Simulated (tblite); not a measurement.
# Run report: Si3H6ClF, geometry relaxation

System: Si3H6ClF.
Method: GFN2-xTB geometry optimisation, gas phase (tblite 0.8.0).

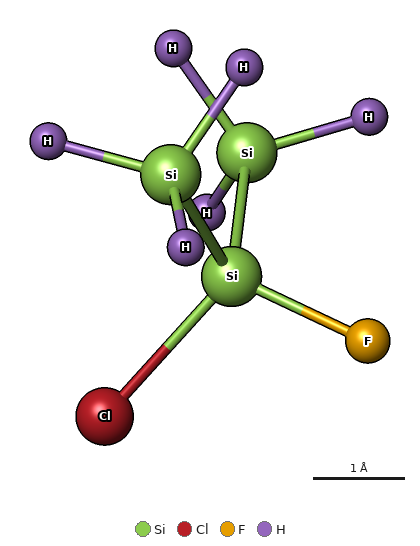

*The input geometry (ball-and-stick view, seen at an oblique angle).*

Bond lengths as drawn: Cl–Si 2.12 Å, F–Si 1.68 Å, H–Si 1.40 to 1.43 Å and Si–Si 2.21 to 2.22 Å.

Input
```
{"job": {"kind": "relax", "xc": "GFN2-xTB", "basis": "xTB"}, "charge": 0, "multiplicity": 1}
Si    -0.504287     1.361995    -0.613655
Si     0.945429    -0.232433    -0.116517
Si    -0.015986     3.226994     0.497082
Cl    -2.457543     0.713735    -0.100581
F     -0.468502     1.680158    -2.266064
H      2.262136     0.325194    -0.226913
H      0.732484    -0.673273     1.198142
H      0.799046    -1.304070    -1.021991
H     -1.200051     3.859064     0.915676
H      0.720020     4.086238    -0.346558
H      0.769346     2.894821     1.635080
```

The first line tells a small driver script what to run in tblite; the rest is the geometry in Å.

Launched with:
```bash
OMP_NUM_THREADS=1 python <driver script> task.json out
```

What the program printed
```
step      E/eV     max force
  0    -478.85152    2.452
  1    -479.04485    1.217
  2    -479.16907    0.684
  3    -479.19270    0.511
  4    -479.22537    0.469
  5    -479.25525    0.547
  6    -479.29363    0.698
  7    -479.32226    0.593
  8    -479.34572    0.291
  9    -479.35647    0.299
 10    -479.36559    0.343
 11    -479.37379    0.251
 12    -479.37673    0.142
 13    -479.37909    0.168
 14    -479.38225    0.212
 15    -479.38558    0.206
 16    -479.38774    0.157
 17    -479.38859    0.078
 18    -479.38904    0.097
 19    -479.38992    0.154
 20    -479.39174    0.224
 21    -479.39504    0.273
 22    -479.39902    0.233
 23    -479.40148    0.118
 24    -479.40249    0.091
 25    -479.40322    0.084
 26    -479.40439    0.132
 27    -479.40650    0.194
 28    -479.40925    0.211
 29    -479.41138    0.148
 30    -479.41230    0.063
 31    -479.41271    0.061
 32    -479.41323    0.075
 33    -479.41412    0.108
 34    -479.41521    0.129
 35    -479.41608    0.099
 36    -479.41659    0.055
 37    -479.41685    0.037
 38    -479.41701    0.035
 39    -479.41715    0.032
 40    -479.41733    0.038
 41    -479.41765    0.049
 42    -479.41821    0.071
 43    -479.41899    0.078
 44    -479.41961    0.055
 45    -479.41988    0.028
 46    -479.41996    0.023
 47    -479.42004    0.032
 48    -479.42017    0.040
 49    -479.42030    0.035
 50    -479.42038    0.019
 51    -479.42041    0.009
 52    -479.42042    0.009
 53    -479.42043    0.013
 54    -479.42045    0.017
 55    -479.42047    0.018
 56    -479.42050    0.012
 57    -479.42052    0.008
```

Trajectory as extended XYZ (Å, eV, eV/Å), 10 of the 30 frames kept, from step=0 to step=57
```
11
Properties=species:S:1:pos:R:3:forces:R:3 step=0 energy=-478.85152
Si   -0.5043    1.3620   -0.6137   -1.8850   0.0170  -1.5670
Si    0.9454   -0.2324   -0.1165    0.6050  -0.2820  -0.5030
Si   -0.0160    3.2270    0.4971   -0.0630   0.2580  -0.0170
Cl   -2.4575    0.7137   -0.1006    0.7040   0.2740  -0.4020
F    -0.4685    1.6802   -2.2661   -0.1830  -0.2820   1.1480
H     2.2621    0.3252   -0.2269    0.6540   0.1470   0.0010
H     0.7325   -0.6733    1.1981   -0.1080  -0.5030   1.3160
H     0.7990   -1.3041   -1.0220    0.0860  -1.0870  -0.6690
H    -1.2001    3.8591    0.9157   -1.0180   0.7780   0.5100
H     0.7200    4.0862   -0.3466    0.6680   0.8480  -0.5690
H     0.7693    2.8948    1.6351    0.5400  -0.1680   0.7520
11
Properties=species:S:1:pos:R:3:forces:R:3 step=6 energy=-479.29363
Si   -0.5687    1.3505   -0.6058    0.1960   0.1680  -0.4390
Si    0.9706   -0.3110   -0.1523    0.1160  -0.0440  -0.0410
Si   -0.0452    3.3164    0.4991   -0.0170   0.0110   0.0450
Cl   -2.4632    0.7308   -0.1949   -0.0540   0.0160  -0.1370
F    -0.5467    1.6505   -2.2398   -0.1130  -0.1560   0.6710
H     2.3216    0.3080   -0.2241   -0.3090  -0.2770  -0.0180
H     0.7553   -0.7213    1.2527    0.1070  -0.0700  -0.2790
H     0.8594   -1.4606   -1.0697    0.1740   0.0740   0.2370
H    -1.2664    3.9831    0.9894    0.2930   0.0910  -0.0290
H     0.7772    4.1886   -0.3611   -0.1880  -0.0110   0.2300
H     0.7884    2.9035    1.6603   -0.2040   0.1980  -0.2400
11
Properties=species:S:1:pos:R:3:forces:R:3 step=12 energy=-479.37673
Si   -0.5538    1.3527   -0.5814   -0.0170  -0.0270  -0.0100
Si    0.9653   -0.3432   -0.1768    0.0200  -0.0410   0.0610
Si   -0.0737    3.3439    0.4907    0.0310   0.0450   0.0580
Cl   -2.4701    0.7452   -0.2698   -0.1230  -0.0420   0.0580
F    -0.6025    1.6236   -2.1845    0.0830   0.0470  -0.1060
H     2.3068    0.2395   -0.2362    0.0650  -0.0120  -0.0760
H     0.7913   -0.7716    1.2130   -0.0170  -0.0980   0.0040
H     0.9339   -1.5253   -1.0375    0.0060  -0.0160   0.0000
H    -1.2273    4.0743    1.0164    0.0110   0.0630  -0.0360
H     0.7540    4.2434   -0.3145   -0.0730   0.0450  -0.0300
H     0.7582    2.9559    1.6341    0.0140   0.0360   0.0770
11
Properties=species:S:1:pos:R:3:forces:R:3 step=20 energy=-479.39174
Si   -0.5526    1.3507   -0.5741   -0.0380  -0.0950   0.2000
Si    0.9703   -0.3602   -0.1730   -0.1060  -0.0270   0.0410
Si   -0.0783    3.3523    0.5023   -0.0050   0.0610   0.0030
Cl   -2.4868    0.7419   -0.2661    0.0840   0.0270  -0.0110
F    -0.5653    1.6333   -2.1728    0.0300   0.0370  -0.1360
H     2.3123    0.2108   -0.2727    0.0880   0.0230  -0.0060
H     0.7950   -0.8323    1.2048    0.0190  -0.0080  -0.0240
H     0.9434   -1.5410   -1.0333   -0.0300  -0.0390  -0.0570
H    -1.2186    4.1196    1.0035   -0.0430   0.0020   0.0020
H     0.7112    4.2681   -0.3243    0.0000  -0.0120  -0.0230
H     0.7515    2.9953    1.6594    0.0010   0.0310   0.0120
11
Properties=species:S:1:pos:R:3:forces:R:3 step=26 energy=-479.40439
Si   -0.5218    1.3439   -0.5085    0.0490   0.0870  -0.0850
Si    0.9668   -0.4082   -0.1776    0.0520   0.0260  -0.0420
Si   -0.0987    3.3938    0.5182   -0.0350  -0.0800  -0.0310
Cl   -2.4585    0.7525   -0.2643   -0.0680  -0.0230   0.0100
F    -0.4770    1.6505   -2.1146   -0.0060  -0.0170   0.0770
H     2.3116    0.1693   -0.3147   -0.0210  -0.0680   0.0390
H     0.8151   -0.9181    1.1865    0.0340  -0.0160   0.0220
H     0.9079   -1.5674   -1.0729   -0.0380   0.0310  -0.0100
H    -1.2547    4.1628    0.9843   -0.0220  -0.0280   0.0000
H     0.6593    4.2757   -0.3700    0.0380   0.0180   0.0070
H     0.7321    3.0837    1.6874    0.0170   0.0710   0.0140
11
Properties=species:S:1:pos:R:3:forces:R:3 step=32 energy=-479.41323
Si   -0.4960    1.3472   -0.4709   -0.0180  -0.0510   0.0210
Si    0.9677   -0.4361   -0.1845    0.0110  -0.0010   0.0310
Si   -0.1182    3.4121    0.5228    0.0330   0.0620   0.0270
Cl   -2.4476    0.7546   -0.2543    0.0480   0.0130  -0.0190
F    -0.4071    1.6649   -2.0683   -0.0480  -0.0070  -0.0380
H     2.3255    0.0990   -0.3205    0.0340  -0.0230  -0.0120
H     0.8572   -0.9853    1.1694   -0.0160  -0.0090  -0.0010
H     0.8423   -1.5586   -1.1185   -0.0190   0.0200  -0.0040
H    -1.2996    4.1598    0.9621   -0.0090  -0.0210  -0.0310
H     0.6363    4.2744   -0.3912   -0.0180   0.0220   0.0150
H     0.7216    3.2066    1.7077    0.0020  -0.0060   0.0100
11
Properties=species:S:1:pos:R:3:forces:R:3 step=38 energy=-479.41701
Si   -0.4782    1.3482   -0.4567    0.0250   0.0250  -0.0030
Si    0.9775   -0.4439   -0.1775   -0.0130  -0.0030  -0.0090
Si   -0.1138    3.4259    0.5301   -0.0060  -0.0100  -0.0220
Cl   -2.4287    0.7578   -0.2594    0.0050  -0.0080   0.0300
F    -0.4137    1.6608   -2.0580    0.0090  -0.0020   0.0020
H     2.3489    0.0527   -0.3255    0.0120  -0.0070  -0.0010
H     0.8650   -1.0163    1.1665   -0.0140   0.0030  -0.0020
H     0.8048   -1.5389   -1.1353   -0.0010  -0.0120   0.0000
H    -1.3239    4.1444    0.9360   -0.0050  -0.0010   0.0030
H     0.6234    4.2942   -0.3908    0.0030   0.0260   0.0090
H     0.7209    3.2536    1.7243   -0.0160  -0.0100  -0.0070
11
Properties=species:S:1:pos:R:3:forces:R:3 step=46 energy=-479.41996
Si   -0.4437    1.3593   -0.4526    0.0160   0.0080  -0.0150
Si    0.9843   -0.4580   -0.1842   -0.0080  -0.0070  -0.0050
Si   -0.1184    3.4500    0.5162   -0.0060  -0.0110   0.0150
Cl   -2.3875    0.7528   -0.2103    0.0110   0.0050   0.0070
F    -0.3981    1.6579   -2.0571   -0.0050  -0.0030  -0.0090
H     2.3718   -0.0057   -0.3324   -0.0130  -0.0060   0.0040
H     0.8471   -1.0378    1.1546    0.0030   0.0090  -0.0010
H     0.7721   -1.5421   -1.1476    0.0080  -0.0030  -0.0010
H    -1.3517    4.1310    0.9162   -0.0140   0.0140  -0.0080
H     0.6139    4.3537   -0.3751   -0.0080  -0.0100   0.0040
H     0.6922    3.2774    1.7259    0.0160   0.0040   0.0090
11
Properties=species:S:1:pos:R:3:forces:R:3 step=52 energy=-479.42042
Si   -0.4344    1.3632   -0.4573   -0.0020  -0.0040  -0.0010
Si    0.9826   -0.4618   -0.1872    0.0070   0.0000  -0.0030
Si   -0.1211    3.4522    0.5197    0.0020  -0.0010   0.0010
Cl   -2.3762    0.7541   -0.1993    0.0000   0.0040   0.0010
F    -0.3988    1.6566   -2.0628   -0.0030   0.0040   0.0000
H     2.3719   -0.0162   -0.3316    0.0030   0.0000  -0.0010
H     0.8441   -1.0365    1.1535   -0.0060   0.0040  -0.0020
H     0.7709   -1.5460   -1.1502    0.0010  -0.0060   0.0010
H    -1.3588    4.1325    0.9102    0.0030  -0.0030   0.0010
H     0.6096    4.3588   -0.3696    0.0000  -0.0040  -0.0020
H     0.6924    3.2815    1.7285   -0.0050   0.0060   0.0040
11
Properties=species:S:1:pos:R:3:forces:R:3 step=57 energy=-479.42052
Si   -0.4334    1.3620   -0.4596   -0.0010   0.0060   0.0000
Si    0.9845   -0.4625   -0.1902   -0.0020  -0.0030  -0.0020
Si   -0.1205    3.4503    0.5205    0.0020   0.0010   0.0030
Cl   -2.3756    0.7570   -0.1970    0.0000  -0.0010   0.0010
F    -0.4028    1.6587   -2.0647    0.0000   0.0010   0.0040
H     2.3743   -0.0166   -0.3313   -0.0030  -0.0040  -0.0020
H     0.8397   -1.0316    1.1524    0.0000   0.0010  -0.0020
H     0.7736   -1.5510   -1.1492    0.0050   0.0040   0.0040
H    -1.3581    4.1310    0.9106   -0.0010  -0.0030  -0.0030
H     0.6100    4.3561   -0.3697    0.0020  -0.0010  -0.0020
H     0.6903    3.2848    1.7319   -0.0020  -0.0010  -0.0010
```

Summary

| quantity | value |
| --- | --- |
| outcome | converged |
| total energy | −479.4205 eV |
| hardware | 1 CPU thread, shared host |
| wall time | 1.4 s |
| peak memory | 0.18 GiB |

Hardware used: one thread of Intel Xeon Platinum 8488C. The machine was shared with other jobs.
